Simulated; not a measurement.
# Structure: 1T-PbI₂ bilayer

1T-PbI₂ bilayer; a = 4.552 Å in the plane. The picture shows the structure after relaxing cell and atoms with PBE with D3(BJ) dispersion.

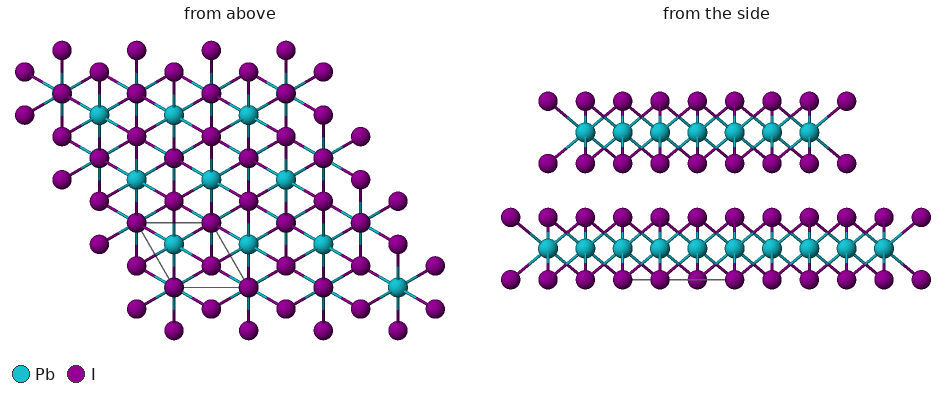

Two layers lie on one another. The gap between them, from the highest nuclei of one to the lowest of the next, measures 3.28 Å, and no bonds cross it. The closest atoms on its two sides are 4.21 Å apart. Each Pb has six I neighbours, 3.24 Å away, at the corners of an octahedron. Seen from above, the upper and lower neighbours of Pb show at different places, turned by about 60°, which tells the octahedron from a prism.

Run time: 3.1 min on 4 threads of Arm Neoverse V2, shared host (cell relaxation, PBE-D3(BJ), PbI2, 6 atoms, k-mesh 12×12×1, cutoff 420 eV).
